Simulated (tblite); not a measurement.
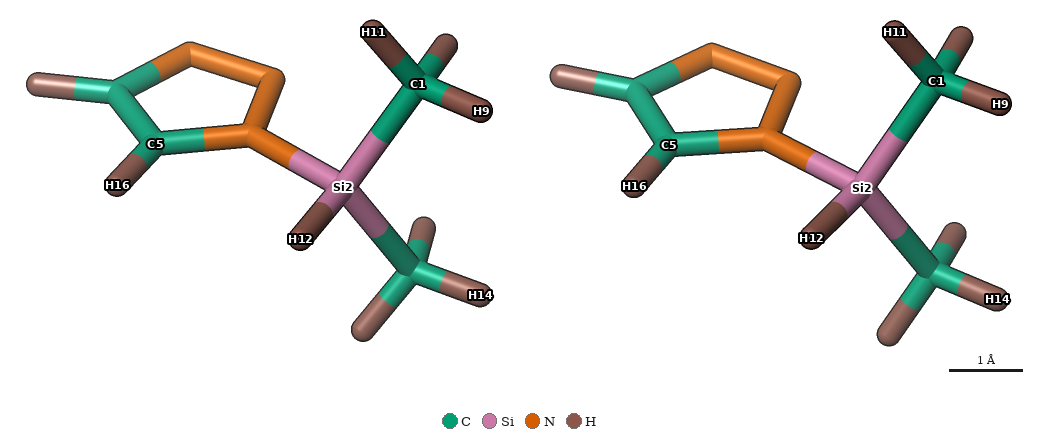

Two geometries of C₄H₉N₃Si, drawn at one scale. One is the start of a relaxation, the other its converged end. The picture is a stick view, seen from a free direction.

Computed with tblite, GFN2-xTB geometry optimisation, gas phase. 

Question: Which one is relaxed?

Answer: The right one is the relaxed one. After 63 geometry steps the energy has fallen by 37.8 kJ/mol. The largest move after the best rigid fit is that of an H atom, 0.18 Å. Largest moves by element: H 0.18 Å, N 0.09 Å, C 0.09 Å, Si 0.03 Å. Among the contacts that change: N–N 1.337 → 1.273 Å, C–H 1.131 → 1.085 Å, C–Si 1.853 → 1.893 Å, N–Si 1.810 → 1.775 Å. Bond angles that change, for instance: N–Si–H 111.1° → 103.8°, Si–C–H 105.5° → 111.9°, H–C–H 113.7° → 107.9°.
